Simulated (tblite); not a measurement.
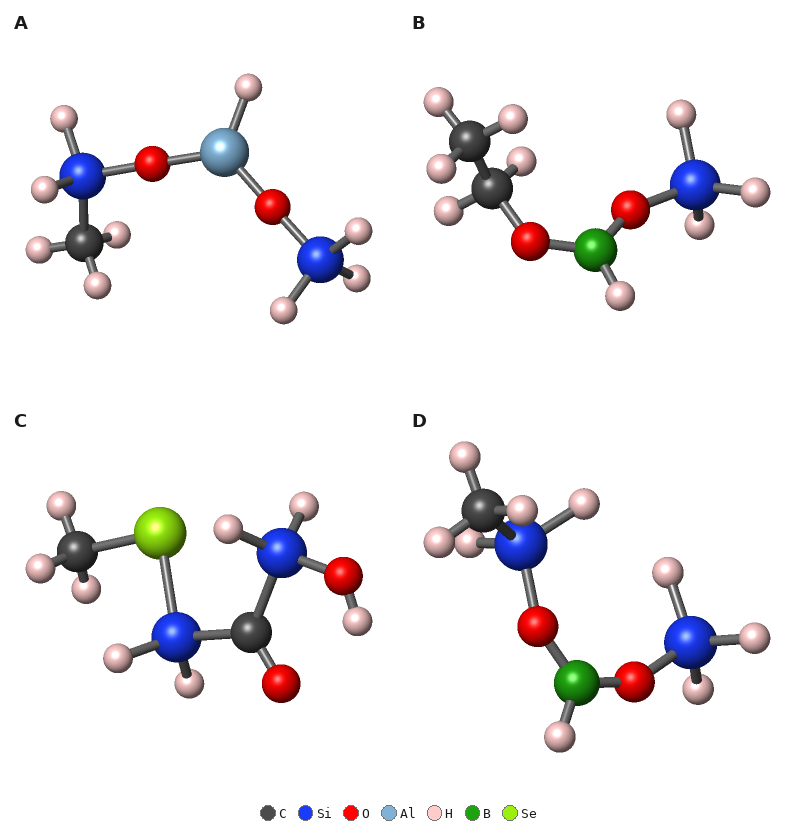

Figure made from data computed with tblite.

### Which panel belongs to which SMILES?
(1) CCOBO[SiH3]
(2) C[SiH2]OBO[SiH3]
(3) C[Se][SiH2]C(=O)[SiH2]O
(4) C[SiH2][O][AlH][O][SiH3]

A is (4), B is (1), C is (3), D is (2).

Time and hardware: 4 timed runs behind this (inputs of 15 atoms) took 0.58 to 1 s of wall time each, on one thread of Arm Neoverse N1. The hosts were shared with other jobs, which can slow a run.
